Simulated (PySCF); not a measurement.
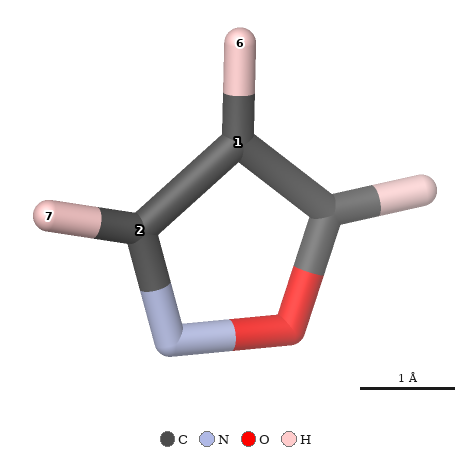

Figure 1. The input geometry (stick view, seen at a tilt; atoms are numbered from 1 in the order of the input). Bond lengths as drawn: C–C 1.35 to 1.42 Å, C–H 1.08 Å, C–N 1.30 Å, C–O 1.33 Å and N–O 1.37 Å.

## C$_{3}$H$_{3}$NO: NMR shielding calculation

C$_{3}$H$_{3}$NO (Isoxazole), SMILES c1cnoc1, computed with GIAO PBE0/pcSseg-2 NMR shielding, non-relativistic, gas phase (PySCF 2.14.0).

The geometry comes from this level: PBE0-D3(BJ)/def2-TZVP. Figures and captions count atoms from 1; the log counts them from 0 in places.

Input:
```
{"job": {"kind": "nmr", "xc": "PBE0", "basis": "pcSseg-2"}, "charge": 0, "multiplicity": 1}
C     -0.856326     0.752616     0.375239
C      0.199622    -0.190238     0.350726
N     -0.238181    -1.410490     0.225169
O     -1.606346    -1.308944     0.161613
C     -1.955138    -0.025882     0.251409
H     -0.803820     1.823616     0.468343
H      1.264108    -0.020390     0.421061
H     -3.012593     0.182879     0.213080
```

The first line tells a small driver script what to run in PySCF; the rest is the geometry in Å.

Hardware: 1 CPU thread, shared host.

Launched with:
```bash
OMP_NUM_THREADS=1 python <driver script> task.json out
```

Output:
```
coarse grid: 7272 points
cycle   1  E = -245.8242144344  dE =  9.666e-01  |g| = 3.808e-01  |ddm| = 2.094e+00
cycle   2  E = -245.8159430337  dE =  8.271e-03  |g| = 4.467e-01  |ddm| = 4.745e-01
cycle   3  E = -245.8503176747  dE = -3.437e-02  |g| = 1.196e-01  |ddm| = 2.517e-01
cycle   4  E = -245.8523746188  dE = -2.057e-03  |g| = 4.344e-02  |ddm| = 6.792e-02
cycle   5  E = -245.8527910236  dE = -4.164e-04  |g| = 1.098e-02  |ddm| = 3.330e-02
cycle   6  E = -245.8528176270  dE = -2.660e-05  |g| = 3.744e-03  |ddm| = 8.833e-03
cycle   7  E = -245.8528204966  dE = -2.870e-06  |g| = 8.225e-04  |ddm| = 2.454e-03
final grid: 71944 points
cycle   8  E = -245.8526955169  dE = -5.440e-05  |g| = 9.132e-03  |ddm| = 3.081e-02
cycle   9  E = -245.8526653458  dE =  3.017e-05  |g| = 1.594e-02  |ddm| = 1.166e-02
cycle  10  E = -245.8527104946  dE = -4.515e-05  |g| = 1.861e-03  |ddm| = 7.488e-03
cycle  11  E = -245.8527112739  dE = -7.793e-07  |g| = 3.072e-04  |ddm| = 1.306e-03
cycle  12  E = -245.8527112873  dE = -1.345e-08  |g| = 1.946e-04  |ddm| = 2.868e-04
cycle  13  E = -245.8527112959  dE = -8.576e-09  |g| = 4.383e-05  |ddm| = 1.307e-04
cycle  14  E = -245.8527112962  dE = -3.006e-10  |g| = 2.363e-05  |ddm| = 3.567e-05
```

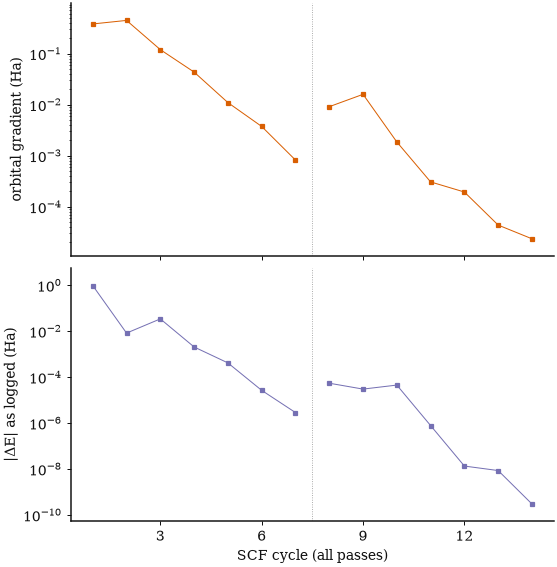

Figure 2. Convergence of the self-consistent field: orbital gradient and size of the energy change against the SCF cycle. The dotted line marks the change from a coarse to the final integration grid. The first 7 cycles use a coarse grid, the final grid takes over at cycle 8, and the field converges after 14 cycles in all.

```
converged SCF energy = -245.8527112962

GIAO shielding tensors (ppm)
atom      isotropic    diamagn.    paramagn.     s11        s22        s33       span
  0 C       75.647     256.657    -181.010     -6.649     78.515    155.076    161.724
  1 C       28.416     253.461    -225.045    -83.509     37.005    131.750    215.260
  2 N     -165.810     317.157    -482.967   -396.364   -159.955     58.889    455.252
  3 O      -88.405     385.346    -473.751   -220.007   -184.838    139.630    359.636
  4 C       18.607     255.495    -236.888    -75.196     16.022    114.996    190.191
  5 H       25.031      31.530      -6.498     23.202     25.206     26.687      3.485
  6 H       23.135      31.571      -8.436     21.802     22.058     25.546      3.744
  7 H       22.924      29.100      -6.176     21.427     22.192     25.153      3.725
```

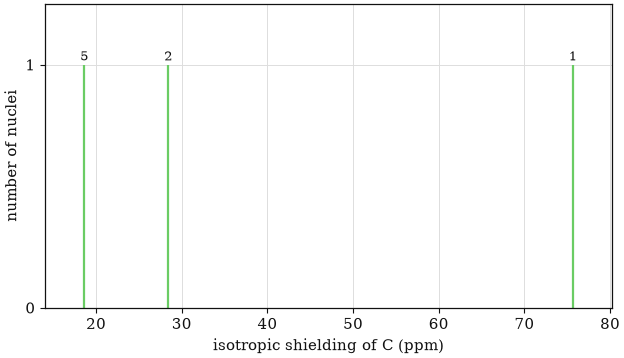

Figure 3. Isotropic shieldings of the carbon nuclei in this fixed geometry, labelled by atom number; shielding grows to the right, so chemical shift grows to the left. The least shielded is C5 (18.6 ppm), the most shielded C1 (75.6 ppm).

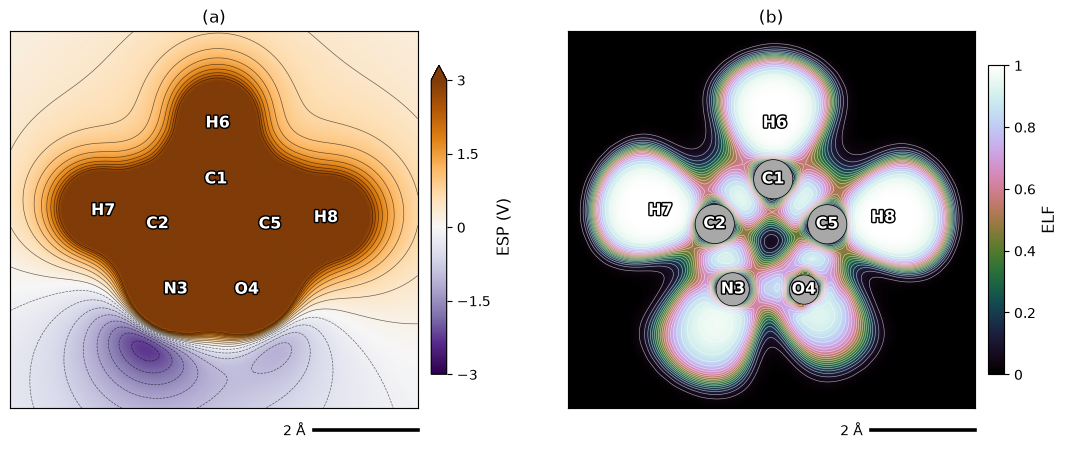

Figure 4. (a) molecular electrostatic potential; (b) ELF on the molecular plane. Grey discs, where drawn, cover atomic cores. The section cuts through C, N, O and H sites. C–N (1.30 Å): the ELF peaks at about 0.90 between the atoms; a double or triple bond. C–O (1.33 Å): the ELF peaks at about 0.90 between the atoms (a shared but strongly polarised pair). C–C (1.35 Å): the ELF peaks at about 0.95 between the atoms; a multiple bond by its length, whose ELF region spreads away from the axis. C–H (1.08 Å): the ELF climbs to about 1 towards the hydrogen, as it does in any bond to H (a covalent bond by its length).

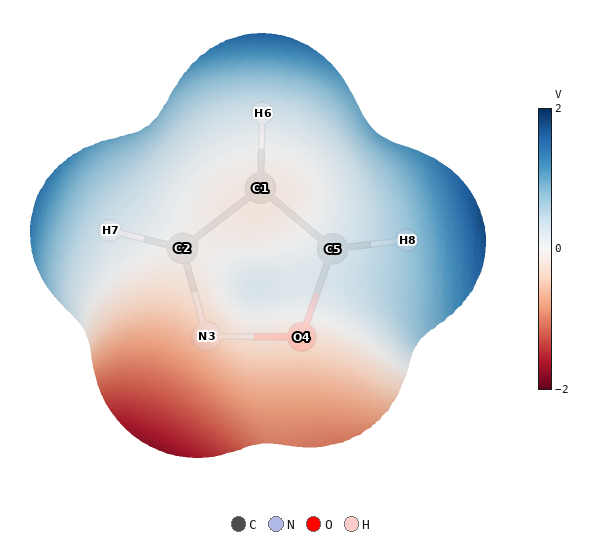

Figure 5. The electrostatic potential painted on the density surface at 0.002 e/bohr³, seen at a tilt; the colour scale runs from red (negative) to blue (positive). Its dipole moment is 2.98 D.

Summary:

| quantity | value |
| --- | --- |
| outcome | converged |
| total energy | −245.852711 hartree |
| HOMO | −7.89 eV |
| LUMO | −0.56 eV |
| dipole moment | 2.98 D |
| isotropic shielding, C | 18.6 to 75.6 ppm |
| isotropic shielding, N | −165.8 ppm |
| isotropic shielding, O | −88.4 ppm |
| isotropic shielding, H | 22.9 to 25.0 ppm |
| wall time | 18 s |
| peak memory | 1.1 GiB |

Hardware used: one thread of Arm Neoverse V2. The machine was shared with other jobs.
